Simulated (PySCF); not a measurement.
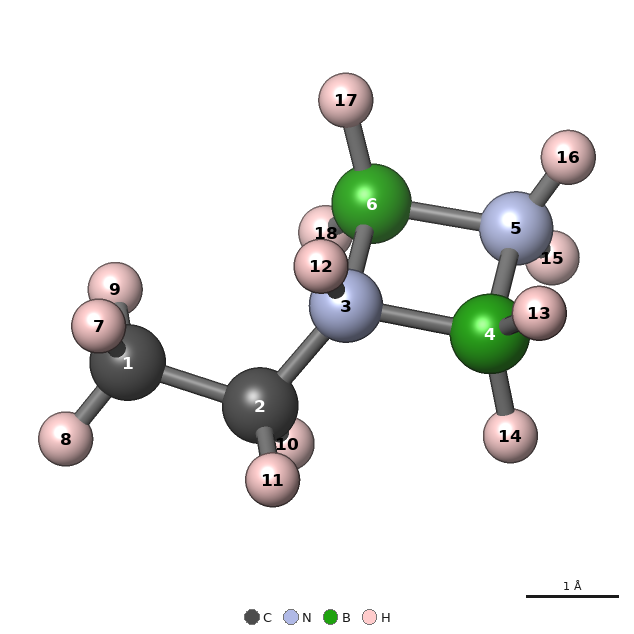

Numbered structure. The geometry was computed by an optimisation with PBE0-D3(BJ)/def2-SVP. No frequency run is at hand to confirm it as a minimum.

What are the angles C1–C2–N3, C2–C1–H9, C2–N3–B4, C2–N3–H12, N3–C2–H11, N3–B4–H13, N3–B6–N5, N3–B6–H17, N3–B6–H18, B4–N5–B6, B4–N5–H15, N5–B4–H14?

| angle | degrees |
| --- | --- |
| C1–C2–N3 | 112.4 |
| C2–C1–H9 | 110.8 |
| C2–N3–B4 | 118.6 |
| C2–N3–H12 | 108.9 |
| N3–C2–H11 | 109.0 |
| N3–B4–H13 | 112.3 |
| N3–B6–N5 | 92.8 |
| N3–B6–H17 | 112.7 |
| N3–B6–H18 | 111.1 |
| B4–N5–B6 | 87.1 |
| B4–N5–H15 | 115.2 |
| N5–B4–H14 | 111.7 |

Run time: the PBE0-D3(BJ)/def2-SVP geometry optimisation behind this (18 atoms in its input) took 47 s (wall time) on one thread (processor not recorded).
